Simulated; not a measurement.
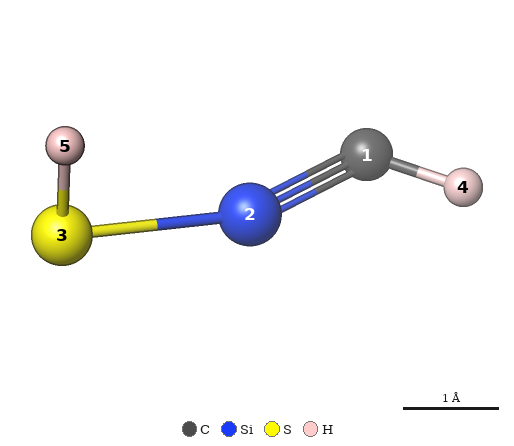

The picture comes from a calculation with the program.

Orthographic view. Depth is shown by fading: the farther an atom, the more it takes the colour of the background. Geometry: atoms displaced at random (about 0.07 Å) from a stationary point of GFN2-xTB.

Give the geometry as a Z-matrix, atoms in numerical order, with these reference atoms: 2 to 1; 3 to 2, 1; 4 to 1, 2, 3; 5 to 3, 2, 1.

```
C  
Si   1   1.625
S    2   2.113   1   157.3
H    1   1.090   2   120.9   3   174.6
H    3   1.288   2    96.9   1   -80.7
```

Time and hardware: the CCSD(T)/def2-TZVPP run behind this (5 atoms in its input) took 25 s on 4 threads (processor not recorded). The program was a development build.
